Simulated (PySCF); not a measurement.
## Spin–spin coupling calculation of C₄H₇GeNO₂

C₄H₇GeNO₂, computed with BHandHLYP/6-311G** indirect spin-spin coupling, non-relativistic, gas phase (PySCF 2.14.0).

Some settings of this run were made unusual or wrong on purpose. The geometry comes from this level: GFN2-xTB.

Figures and captions count atoms from 1; the log counts them from 0 in places.

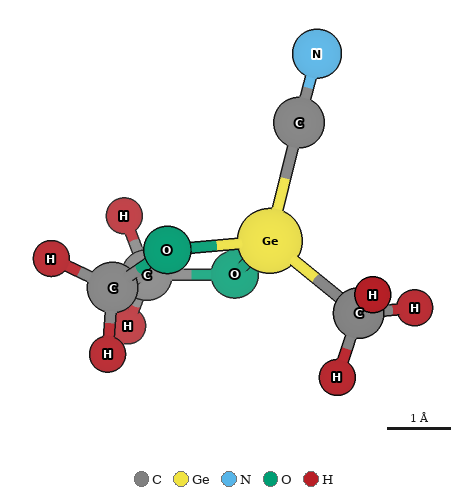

*The structure as given in the input (ball-and-stick view, seen at a tilt). Sticks mark near contacts.*

## Input file
```
{"job": {"kind": "j", "xc": "BHandHLYP", "basis": "6-311G**", "scf": {"max_cycle": 93}}, "charge": 0, "multiplicity": 1}
C      2.374003     0.029927    -0.537096
Ge     0.540221     0.570560    -0.014261
C      0.381147     2.484435     0.345238
N      0.298970     3.606448     0.545581
O     -0.705180    -0.008439    -1.155819
C     -1.785854    -0.586267    -0.454883
C     -1.278076    -1.114220     0.898816
O     -0.227457    -0.287800     1.353482
H      3.079438     0.303381     0.241720
H      2.396776    -1.046538    -0.684148
H      2.654684     0.524629    -1.461460
H     -2.564395     0.166506    -0.293903
H     -2.187557    -1.397296    -1.065365
H     -2.073005    -1.098861     1.647315
H     -0.908131    -2.138476     0.785524
```

The first line tells a small driver script what to run in PySCF; the rest is the geometry in Å.

Run on 1 CPU thread, shared host.

Command:
```bash
OMP_NUM_THREADS=1 python <driver script> task.json out
```

## Output
```
final grid: 128888 points
cycle   1  E = -2438.4548616886  dE = -7.305e-01  |g| = 1.634e+00  |ddm| = 3.229e+00
cycle   2  E = -2438.2764342475  dE =  1.784e-01  |g| = 1.669e+00  |ddm| = 1.618e+00
cycle   3  E = -2438.6596088828  dE = -3.832e-01  |g| = 3.734e-01  |ddm| = 1.113e+00
cycle   4  E = -2438.6802304047  dE = -2.062e-02  |g| = 1.842e-01  |ddm| = 2.467e-01
cycle   5  E = -2438.6863693839  dE = -6.139e-03  |g| = 1.989e-02  |ddm| = 9.876e-02
cycle   6  E = -2438.6864374988  dE = -6.811e-05  |g| = 1.030e-02  |ddm| = 2.016e-02
cycle   7  E = -2438.6864538091  dE = -1.631e-05  |g| = 1.346e-03  |ddm| = 6.819e-03
cycle   8  E = -2438.6864541835  dE = -3.744e-07  |g| = 3.847e-04  |ddm| = 1.407e-03
cycle   9  E = -2438.6864542232  dE = -3.971e-08  |g| = 1.051e-04  |ddm| = 4.619e-04
cycle  10  E = -2438.6864542260  dE = -2.774e-09  |g| = 3.920e-05  |ddm| = 1.095e-04
cycle  11  E = -2438.6864542263  dE = -3.906e-10  |g| = 1.652e-05  |ddm| = 4.050e-05
converged SCF energy = -2438.6864542263

Indirect spin-spin couplings (Hz)
  i      j    bonds     total        FC       PSO       DSO        SD
  0 C    2 C    2     19.098    19.191    -0.037    -0.055         -
  0 C    3 N    3     -0.296    -0.335    -0.046     0.032     0.052
  0 C    4 O    2     -3.961    -4.237     0.229     0.048         -
  0 C    5 C    3      0.487     0.588     0.024    -0.125         -
  0 C    6 C    3      0.246     0.316     0.027    -0.098         -
  0 C    7 O    2     -1.770    -1.976     0.143     0.063         -
  0 C    8 H    1    140.736   138.534     1.237     0.966         -
  0 C    9 H    1    143.502   141.338     1.181     0.983         -
  0 C   10 H    1    141.083   138.883     1.231     0.970         -
  0 C   12 H    4     -0.161    -0.001     0.157    -0.317         -
  0 C   13 H    4      0.396     0.613     0.244    -0.461         -
  0 C   14 H    4     -0.296    -0.202     0.012    -0.106         -
  2 C    3 N    1    -22.649   -14.807    -0.525    -0.026    -7.292
  2 C    4 O    2     -1.252    -1.391     0.106     0.033         -
  2 C    5 C    3     -0.053    -0.029     0.022    -0.046         -
  2 C    6 C    3      0.310     0.359     0.033    -0.082         -
  2 C    7 O    2     -5.892    -5.993     0.088     0.014         -
  2 C    8 H    3     -2.395    -2.376    -0.039     0.020         -
  2 C    9 H    3      5.461     5.787     0.236    -0.561         -
  2 C   10 H    3     -2.428    -2.393    -0.028    -0.007         -
  2 C   11 H    4     -0.236    -0.269    -0.078     0.110         -
  2 C   12 H    4      0.668     0.816     0.228    -0.376         -
  2 C   13 H    4     -0.308    -0.231     0.106    -0.183         -
  2 C   14 H    4      0.529     0.767     0.240    -0.478         -
  3 N    4 O    3     -0.090     0.020    -0.034    -0.019    -0.057
  3 N    7 O    3      0.014     0.118    -0.034    -0.016    -0.054
  4 O    5 C    1     17.720    18.216    -0.294    -0.202         -
  4 O    6 C    2     -0.237    -0.541     0.348    -0.044         -
  4 O    8 H    3     -3.079    -3.391    -0.064     0.377         -
  4 O    9 H    3      0.712     0.637     0.063     0.012         -
  4 O   10 H    3      0.697     0.649    -0.003     0.051         -
  4 O   11 H    2     -5.960    -5.423    -0.449    -0.088         -
  4 O   12 H    2    -10.619    -9.897    -0.626    -0.095         -
  4 O   13 H    3     -1.552    -1.641    -0.104     0.193         -
  4 O   14 H    3     -0.134    -0.000    -0.122    -0.012         -
  5 C    6 C    1     40.267    40.441    -0.491     0.317         -
  5 C    7 O    2     -0.212    -0.488     0.320    -0.044         -
  5 C    9 H    4     -0.221    -0.105     0.082    -0.198         -
  5 C   10 H    4     -0.405    -0.197     0.202    -0.410         -
  5 C   11 H    1    150.710   149.424     0.061     1.224         -
  5 C   12 H    1    153.790   152.607     0.025     1.158         -
  5 C   13 H    2      0.050     0.020    -0.044     0.075         -
  5 C   14 H    2     -3.227    -3.195    -0.142     0.109         -
  6 C    7 O    1     17.802    18.315    -0.311    -0.202         -
  6 C    8 H    4     -0.359    -0.170     0.179    -0.368         -
  6 C   10 H    4     -0.272    -0.035     0.218    -0.455         -
  6 C   11 H    2     -3.105    -3.071    -0.147     0.113         -
  6 C   12 H    2      0.050     0.021    -0.043     0.072         -
  6 C   13 H    1    154.540   153.372     0.013     1.155         -
  6 C   14 H    1    149.498   148.196     0.082     1.220         -
  7 O    8 H    3      0.499     0.412    -0.013     0.100         -
  7 O    9 H    3      0.640     0.502     0.081     0.058         -
  7 O   10 H    3     -2.106    -2.458    -0.046     0.397         -
  7 O   11 H    3     -0.191    -0.052    -0.131    -0.009         -
  7 O   12 H    3     -1.492    -1.575    -0.110     0.193         -
  7 O   13 H    2    -10.487    -9.777    -0.618    -0.092         -
  7 O   14 H    2     -6.553    -5.992    -0.471    -0.090         -
  8 H    9 H    2    -14.170   -14.765     2.498    -1.903         -
  8 H   10 H    2    -15.189   -15.788     2.523    -1.924         -
  8 H   11 H    5     -0.765     0.107     0.990    -1.862         -
  8 H   12 H    5     -0.444     0.163     0.914    -1.521         -
  8 H   13 H    5     -0.623    -0.081     0.865    -1.408         -
  8 H   14 H    5     -0.326     0.023     0.388    -0.737         -
  9 H   10 H    2    -14.391   -14.994     2.487    -1.885         -
  9 H   11 H    5     -0.582     0.051     0.944    -1.578         -
  9 H   12 H    5     -0.185    -0.024     0.205    -0.365         -
  9 H   13 H    5     -0.443    -0.056     0.781    -1.168         -
  9 H   14 H    5      0.199     0.019    -0.630     0.811         -
 10 H   11 H    5     -0.723    -0.010     0.855    -1.569         -
 10 H   12 H    5     -0.413     0.000     0.642    -1.055         -
 10 H   13 H    5     -0.262     0.440     1.061    -1.762         -
 10 H   14 H    5     -0.574    -0.078     0.612    -1.108         -
 11 H   12 H    2    -10.273   -10.392     1.866    -1.748         -
 11 H   13 H    3      6.749     6.342    -0.356     0.763         -
 11 H   14 H    3     10.298    10.510     2.004    -2.215         -
 12 H   13 H    3      0.820     0.806     0.949    -0.935         -
 12 H   14 H    3      6.733     6.336    -0.345     0.742         -
 13 H   14 H    2     -9.897   -10.010     1.866    -1.753         -
```

## What the run reported

```csv
quantity,value
outcome,converged
total energy,−2438.686454 hartree
HOMO,−9.47 eV
LUMO,0.23 eV
dipole moment,4.12 D
wall time,59 s
peak memory,1.1 GiB
```

## What went wrong

Some settings of this run were drawn to be unusual or wrong. It converged; results that depend on the unusual settings are not reference values. Spin–orbit coupling is left out, which matters for the heavy atoms.

Hardware: one thread of Intel Xeon Platinum 8488C. The machine was shared with other jobs.
